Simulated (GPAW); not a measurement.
# Si chain with one P atom in line: current against bias, fitted and tested on a withheld row

System: Si chain with one P atom in line, 10 Si and 1 P in the cell. Cell as run: a = 9.000, b = 9.000, c = 23.988 Å, angles 90.0, 90.0, 90.0°, 11 atoms. From the study “The basis that the transmission of a Si chain with one P atom in line needs”.

Method: GPAW LCAO, PAW setups; Landauer transmission from Green's functions with principal layers (ASE), zero bias; GPAW LCAO, PAW setups; Landauer transmission from Green's functions with principal layers (ASE), zero bias (GPAW 26.7.0). Settings shared by all rows: DZP basis, PBE, grid spacing 0.2 Å, smearing width 0.1 eV, energies (-3, 3, 0.075) eV, broadening 0.0001 eV, 1×1×3 SCF mesh, 17 k-points along the leads, period 6.6 Å, temperature 77 K. The geometry was built from estimated bond lengths and not relaxed, so the numbers describe this model structure. The run had no spin polarisation, so a magnetic state, which chains and small molecules with open shells often have, wasn't tested. The currents use the zero-bias T(E) throughout, which holds only while the bias is small against the distance to the nearest feature.

Current through one cell, from the zero-bias transmission. not self-consistent under bias; the bias window is split evenly.

Results; the value marked ? is withheld:

| bias (V) | current (μA) |
| --- | --- |
| 0.1 | 22.0 |
| 0.2 | 44.0 |
| 0.5 | ? |
| 1 | 216.7 |
| 1.5 | 318.5 |
| 2 | 408.8 |

Fit the rows given and predict the current at bias = 0.5 V.

**Law.** With a transmission fixed at zero bias and a window split evenly, the current is odd in the bias: the first term is the conductance and the next ones follow the change of the transmission across the window. In symbols, I = c1 V + c3 V³ + c5 V⁵, with current in μA.

**Fit.** Least squares on 5 rows gives c1 = 219.589, c3 = -2.5093 and c5 = -0.32185.

| bias (V) | computed | fit | computed − fit |
| --- | --- | --- | --- |
| 0.1 | 22.0 | 21.96 | 0.04 |
| 0.2 | 44.0 | 43.90 | 0.10 |
| 1 | 216.7 | 216.76 | -0.06 |
| 1.5 | 318.5 | 318.47 | 0.03 |
| 2 | 408.8 | 408.80 | 0.00 |

In this fit the linear term is a conductance of 2.83 G₀ (G₀ = 77.48 μS).

**Prediction.** At bias = 0.5 V the law predicts 109.47 μA. The computed value is 109.6 μA, 0.13 above the prediction (0.1 % of it). The row lies between fitted rows, so this is an interpolation. The miss is 2.2 times the rms residual of the fit, 0.06.

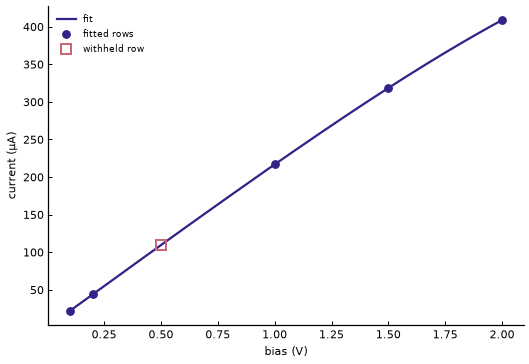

The rows, the fitted law and the withheld row.

The run (GPAW, transmission, PBE, LCAO, Si10P, 11 atoms, k-mesh 1×1×3, basis dzp, transverse mesh 1×1) took 60 s on 1 thread of Arm Neoverse N1, shared host.

[Hosts, paths, dates, database ids (printed as entryN), source tags and the programs' standing remarks are cut or masked in the printed files.]
